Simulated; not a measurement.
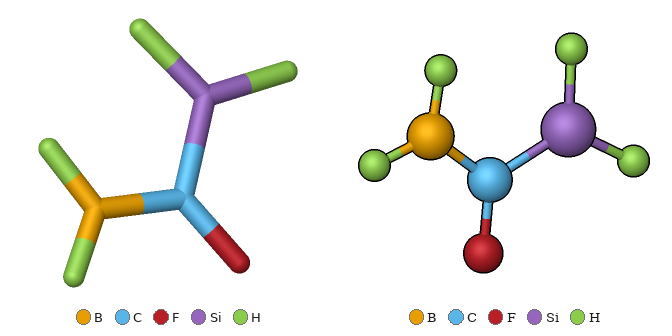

Figure made from data computed with an electronic-structure code.

Both panels show the same species.

**What is the molecular formula?**

CH₄BFSi, 8 atoms: 1 carbon, 4 hydrogen, 1 boron, 1 fluorine and 1 silicon.

**How many bonds of each kind are drawn?**

2 B–H, 2 Si–H, 1 C–B, 1 C–F, 1 C–Si. Sticks follow a distance rule.

**Give the symmetry (Schoenflies symbol).**

Cs.

**How many sets of symmetry-equivalent atoms are there?**

8: 1 B, 1 C, 1 F, 1 Si, 1 H, 1 H, 1 H, 1 H.

Cost: the run behind this (8 atoms in its input) took 14 s of wall time on 2 threads of Arm Neoverse V2. The host was shared, and the program was a development build.
